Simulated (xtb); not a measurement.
# One shape, several levels: C2H4NP (SMILES CNC#P)

Wanted: a comparison of 3 runs (GFN2-xTB, GFN0-xTB, GFN1-xTB) of C2H4NP. 

The results are computed with xtb 6.7.1.

4 further runs of the same task are left out: 4 set aside as unsound or not needed.

## Step 1: The structure to begin with

C2H4NP has 8 atoms, charge 0, and is taken as a singlet. SMILES: `CNC#P`. The shape is that of a GFN2-xTB optimisation.

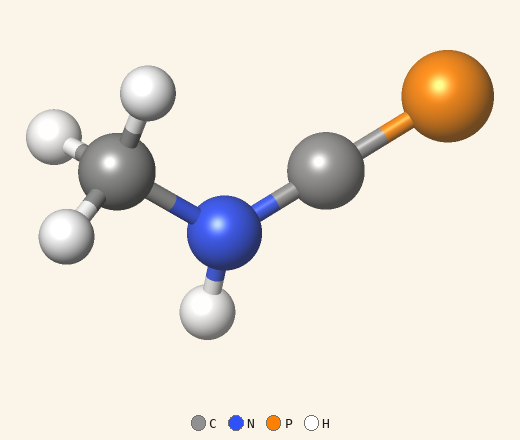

Viewed from a chosen angle; carbon grey, nitrogen blue, phosphorus orange, hydrogen white.

## Step 2: Energy and gradient at GFN2-xTB (run 1)

detailed.inp reads:

```
$chrg 0
$spin 0
$end
```

mol.coord reads:

```
$coord
     -0.630204765301      1.681157052251     -0.388697766574  c
     -0.556921186188     -0.828210268640      0.691053946514  n
      1.445262540114     -2.284848960024      0.450624091678  c
      3.907197735276     -3.898845145805      0.282948692640  p
     -1.331935664420      1.674183962851     -2.337591216162  h
     -1.856032307824      2.880018202975      0.755966038895  h
      1.273618716214      2.460763564965     -0.380231793536  h
     -2.250985067870     -1.684237305834      0.925946903805  h
$end
```

The run is started by

```
$ xtb mol.coord --grad -I detailed.inp --gfn 2 --json | tee mol.out
```

The program printed:

```text
* xtb version 6.7.1
[...]
          :  # basis functions                  26          :
[...]
          :  # electrons                        22          :
[...]
          :  Hamiltonian                  GFN2-xTB          :
[...]
          :  net charge                          0          :
          :  unpaired electrons                  0          :
[...]
   *** convergence criteria satisfied after 11 iterations ***
[...]
         ::                     SUMMARY                     ::
         :::::::::::::::::::::::::::::::::::::::::::::::::::::
         :: total energy             -11.692577735812 Eh    ::
         :: gradient norm              0.000325950434 Eh/a0 ::
         :: HOMO-LUMO gap              2.886944284903 eV    ::
         ::.................................................::
         :: SCC energy               -11.869735842522 Eh    ::
         :: -> isotropic ES            0.005562290545 Eh    ::
         :: -> anisotropic ES          0.003186226123 Eh    ::
         :: -> anisotropic XC          0.006645300646 Eh    ::
         :: -> dispersion             -0.004097305138 Eh    ::
         :: repulsion energy           0.177158106711 Eh    ::
         :: add. restraining           0.000000000000 Eh    ::
         :: total charge               0.000000000000 e     ::
         :::::::::::::::::::::::::::::::::::::::::::::::::::::
[...]
        11        2.0000           -0.3444759              -9.3737 (HOMO)
        12                         -0.2383826              -6.4867 (LUMO)
[...]
     #   Z          covCN         q      C6AA      α(0)
     1   6 c        3.695    -0.036    21.397     6.617
     2   7 n        2.696    -0.126    23.742     7.237
     3   6 c        1.854     0.002    31.101     9.008
     4  15 p        0.947    -0.144   194.745    25.936
     5   1 h        0.924     0.039     2.466     2.456
     6   1 h        0.924     0.048     2.341     2.393
     7   1 h        0.925     0.061     2.186     2.312
     8   1 h        0.860     0.156     1.359     1.826
[...]
molecular dipole:
                 x           y           z       tot (Debye)
 q only:       -0.882       0.692      -0.045
   full:       -1.315       0.851      -0.112       3.992
molecular quadrupole (traceless):
[...]
          | TOTAL ENERGY              -11.692577735812 Eh   |
          | GRADIENT NORM               0.000325950434 Eh/α |
          | HOMO-LUMO GAP               2.886944284903 eV   |
           -------------------------------------------------
[...]
```

Standard error:

```text
normal termination of xtb
```

Run time: 0.03 s. Hardware: 1 thread of Intel Xeon 6975P-C (Granite Rapids), shared host.

## Step 3: Energy and gradient at GFN0-xTB (run 2)

.CHRG reads:

```
0
```

.UHF reads:

```
0
```

start.xyz reads:

```xyz
8

C     -0.33349     0.88963    -0.20569
N     -0.29471    -0.43827     0.36569
C      0.76480    -1.20909     0.23846
P      2.06760    -2.06318     0.14973
H     -0.70483     0.88594    -1.23700
H     -0.98217     1.52404     0.40004
H      0.67397     1.30218    -0.20121
H     -1.19117    -0.89126     0.48999
```

The run is started by

```
$ xtb start.xyz --gfn0 --grad -P 1 > start.out
```

The program printed:

```text
* xtb version 6.7.1
[...]
[WARNING] Please study the warnings concerning your input carefully
-1- prog_main_parseArguments: The use of '--gfn0' is discouraged, please use '--gfn 0' next time
########################################################################
[...]
          :  # basis functions                  30          :
[...]
          :  # electrons                        22          :
[...]
 Zeroth order Hamiltonian       ...        0 min,  0.000 sec ( 12.530%)
[...]
         ::                     SUMMARY                     ::
         :::::::::::::::::::::::::::::::::::::::::::::::::::::
         :: total energy             -11.740453214282 Eh    ::
         :: gradient norm              0.025660077701 Eh/a0 ::
         :: HOMO-LUMO gap              2.628366022911 eV    ::
         ::.................................................::
         :: H0 energy                -11.852073383230 Eh    ::
         :: repulsion energy           0.183840576481 Eh    ::
         :: electrostat energy        -0.045321453844 Eh    ::
         :: -> Gsolv                   0.000000000000 Eh    ::
         ::    -> Gsasa                0.000000000000 Eh    ::
         ::    -> Gshift               0.000000000000 Eh    ::
         :: dispersion energy         -0.001794316332 Eh    ::
         :: short-range corr.         -0.025104637357 Eh    ::
         :: add. restraining           0.000000000000 Eh    ::
         :: total charge               0.000000000000 e     ::
         :::::::::::::::::::::::::::::::::::::::::::::::::::::
[...]
        11        2.0000           -0.3875468             -10.5457 (HOMO)
        12                         -0.2909561              -7.9173 (LUMO)
[...]
     #   Z          covCN         q      C6AA      α(0)
     1   6 C        3.695     0.037    22.481     6.861
     2   7 N        2.696    -0.795    41.263     9.618
     3   6 C        1.854     0.229    26.241     8.265
     4  15 P        0.947    -0.084   194.152    25.821
     5   1 H        0.924     0.080     1.983     2.202
     6   1 H        0.924     0.087     1.910     2.161
     7   1 H        0.925     0.102     1.770     2.081
     8   1 H        0.860     0.345     0.593     1.206
[...]
          | TOTAL ENERGY              -11.740453214282 Eh   |
          | GRADIENT NORM               0.025660077701 Eh/α |
          | HOMO-LUMO GAP               2.628366022911 eV   |
           -------------------------------------------------
[...]
```

Standard error:

```text
normal termination of xtb
```

It took 0.03 s on 1 thread of Intel Xeon 6975P-C (Granite Rapids), shared host.

## Step 4: Energy and gradient at GFN1-xTB (run 3)

coord reads:

```
$coord
     -0.630204765301      1.681157052251     -0.388697766574  c
     -0.556921186188     -0.828210268640      0.691053946514  n
      1.445262540114     -2.284848960024      0.450624091678  c
      3.907197735276     -3.898845145805      0.282948692640  p
     -1.331935664420      1.674183962851     -2.337591216162  h
     -1.856032307824      2.880018202975      0.755966038895  h
      1.273618716214      2.460763564965     -0.380231793536  h
     -2.250985067870     -1.684237305834      0.925946903805  h
$end
```

The run is started by

```
$ xtb coord --gfn 1 --grad --json -u 0 > out.txt 2> xtb.err
```

The program printed:

```text
* xtb version 6.7.1
[...]
          :  # basis functions                  30          :
[...]
          :  # electrons                        22          :
[...]
          :  Hamiltonian                  GFN1-xTB          :
[...]
          :  net charge                          0          :
          :  unpaired electrons                  0          :
[...]
   *** convergence criteria satisfied after 12 iterations ***
[...]
         ::                     SUMMARY                     ::
         :::::::::::::::::::::::::::::::::::::::::::::::::::::
         :: total energy             -12.119815527607 Eh    ::
         :: gradient norm              0.043386874032 Eh/a0 ::
         :: HOMO-LUMO gap              3.098740314219 eV    ::
         ::.................................................::
         :: SCC energy               -12.285258332685 Eh    ::
         :: -> electrostatic           0.011881663733 Eh    ::
         :: repulsion energy           0.167882753141 Eh    ::
         :: dispersion energy         -0.002439948062 Eh    ::
         :: halogen bond corr.         0.000000000000 Eh    ::
         :: add. restraining           0.000000000000 Eh    ::
         :: total charge               0.000000000000 e     ::
         :::::::::::::::::::::::::::::::::::::::::::::::::::::
[...]
        11        2.0000           -0.3544207              -9.6443 (HOMO)
        12                         -0.2405441              -6.5455 (LUMO)
[...]
     #   Z sym  total        # sym  WBO       # sym  WBO       # sym  WBO
 ---------------------------------------------------------------------------
     1   6 c    3.967 --     6 h    0.989     7 h    0.988     5 h    0.982
                             2 n    0.953
     2   7 n    3.268 --     3 c    1.187     1 c    0.953     8 h    0.913
                             4 p    0.199
     3   6 c    3.928 --     4 p    2.700     2 n    1.187
     4  15 p    2.977 --     3 c    2.700     2 n    0.199
     5   1 h    1.006 --     1 c    0.982
     6   1 h    1.011 --     1 c    0.989
     7   1 h    1.011 --     1 c    0.988
     8   1 h    0.964 --     2 n    0.913
 ---------------------------------------------------------------------------
[...]
          | TOTAL ENERGY              -12.119815527607 Eh   |
          | GRADIENT NORM               0.043386874032 Eh/α |
          | HOMO-LUMO GAP               3.098740314219 eV   |
           -------------------------------------------------
[...]
```

Standard error:

```text
normal termination of xtb
```

It took 0.03 s on 1 thread of Intel Xeon 6975P-C (Granite Rapids), shared host.

## Step 5: All runs side by side

```
run     level  energy (Eh)  dipole moment (D)  HOMO energy (eV)  LUMO energy (eV)  wall time
  1  GFN2-xTB   -11.692578               3.99             -9.37             -6.49     0.03 s
  2  GFN0-xTB   -11.740453               2.88            -10.55             -7.92     0.03 s
  3  GFN1-xTB   -12.119816               1.81             -9.64             -6.55     0.03 s
```

## Step 6: Outcome

| quantity | value |
| --- | --- |
| run 3: total energy | -12.11982 Eh |
| run 3: dipole moment | 1.81 D |
| run 3: HOMO energy | -9.64 eV |
| run 3: LUMO energy | -6.55 eV |
| run 3: HOMO–LUMO gap | 3.10 eV |
| run 3: dispersion energy | -6.41 kJ/mol |
| run 3: largest force on an atom | 1.638 eV/Å |

What this shows: The dipole moment (its size) runs from 1.81 D (GFN1-xTB) to 3.99 D (GFN2-xTB). The HOMO–LUMO gap runs from 2.63 eV (GFN0-xTB) to 3.10 eV (GFN1-xTB). Force-field and semi-empirical energies have zeros of their own, so their totals don't compare. All runs together took 0.09 s, the longest 0.03 s.
